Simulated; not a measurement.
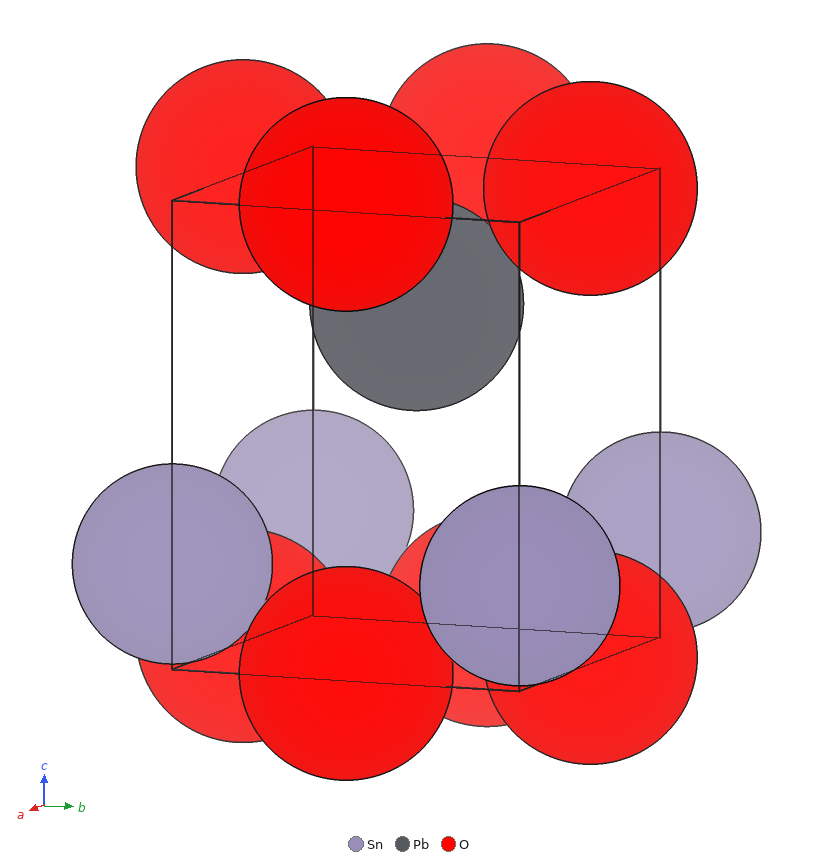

Space-filling representation of a periodic structure, projected slightly off an axis. The frame is the conventional unit cell; atoms at its boundary are shown with their periodic copies.

SnPbO2, space group P4mm (No. 99), a = 3.868 Å, b = 3.868 Å, c = 4.898 Å, α = 90.00°, β = 90.00°, γ = 90.00°. Provenance: a structure type filled with these elements by a generator (whether the compound takes this form wasn't checked). Earlier steps of the study may have refined or changed the cell and positions. An electronic-structure calculation with the program was run on it.

This one geometry was computed with an electronic-structure code (DFT, plane waves, PAW) at five levels of theory: HSE06, PBE with spin-orbit coupling, PBE, r2SCAN and PBE0.

### Which level gives the highest pressure at this volume, and what does that say about its equilibrium volume?

Highest: PBE with spin-orbit coupling (4.8 GPa) and PBE (4.9 GPa), which points to the largest equilibrium volume. Lowest, with the smallest volume: HSE06 (0.7 GPa) and PBE0 (0.6 GPa). Levels within 0.5 GPa of each other can't be told apart.

### How does the band gap change with the level of theory?

PBE with spin-orbit coupling: a gap of 0.30 eV, indirect; PBE: a gap of 0.56 eV, indirect; r2SCAN: a gap of 0.78 eV, indirect; HSE06: a gap of 1.03 eV, indirect; PBE0: a gap of 1.67 eV, indirect.

### Collect the results in a table.

| level | cutoff (eV) | k-mesh of the run's cell | gap (eV) | pressure (GPa) |
| --- | --- | --- | --- | --- |
| HSE06 | 420 | 4×4×4 | 1.03 | 0.7 |
| PBE with spin-orbit coupling | 420 | 6×6×6 | 0.30 | 4.8 |
| PBE | 420 | 6×6×6 | 0.56 | 4.9 |
| r2SCAN | 500 | 6×6×6 | 0.78 | 1.2 |
| PBE0 | 420 | 4×4×4 | 1.67 | 0.6 |

Gaps are taken on the k-mesh, the band path or extra points of each run.

Time and hardware: 5 timed runs behind this (inputs of 4 atoms) took 5.7 to 28 s of wall time each (median 13 s), on 2 threads of AMD EPYC 7R13 (Zen 3), plus one NVIDIA H100 GPU for 3 of the runs. Among them: PBE band structure, 5.7 s on 2 threads; r2SCAN single point, 6.8 s on 2 threads; HSE06 single point, 17 s on one NVIDIA H100 GPU, with 2 threads; PBE0 single point, 28 s on one NVIDIA H100 GPU, with 2 threads. Each time covers all that its run computed. The hosts were shared, so the times are rough. The program was a development build.
